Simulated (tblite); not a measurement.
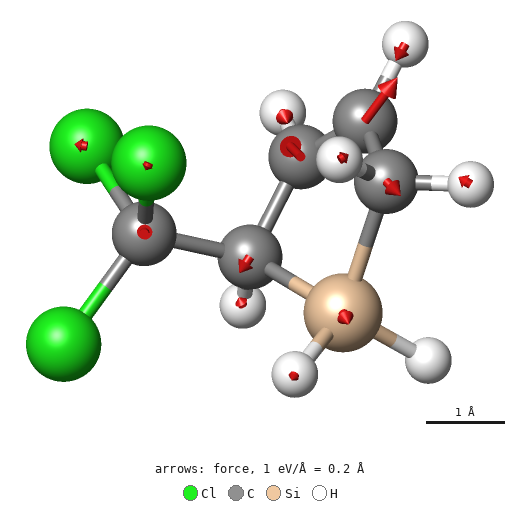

Starting geometry of C$_{5}$H$_{7}$Cl$_{3}$Si with the computed forces as red arrows. A ball-and-stick model, seen from a free direction.

These are results of tblite 0.8.0, GFN2-xTB geometry optimisation, gas phase, not measurements. 

What follows when this structure is relaxed?

It isn't relaxed: the largest force vector, on a C atom, is 3.82 eV/Å. The final displacements have little in common with the starting forces (cosine between the two patterns 0.13). An H atom moves most after the best rigid fit: 0.67 Å. By element the largest moves are H 0.67 Å, Cl 0.52 Å, C 0.29 Å, Si 0.21 Å. Among the contacts that change: C–Si 1.869 → 1.927 Å, C–H 1.130 → 1.080 Å, C–C 1.464 → 1.504 Å, C–C 1.285 → 1.321 Å. Among the angles between lasting bonds that change: Cl–C–C 103.6° → 112.6°, C–C–Si 98.4° → 104.6°, H–C–H 111.5° → 106.1°. Among other motions, torsion angles change about C–Si by about 25°, C–Si by about 20°. After 70 geometry steps the energy has fallen by 0.614 eV.

Cost: the GFN2-xTB geometry optimisation behind this (16 atoms in its input) took 0.82 s (wall time) on one thread of Arm Neoverse V1, with a peak memory of 0.18 GiB. The host was shared with other jobs.
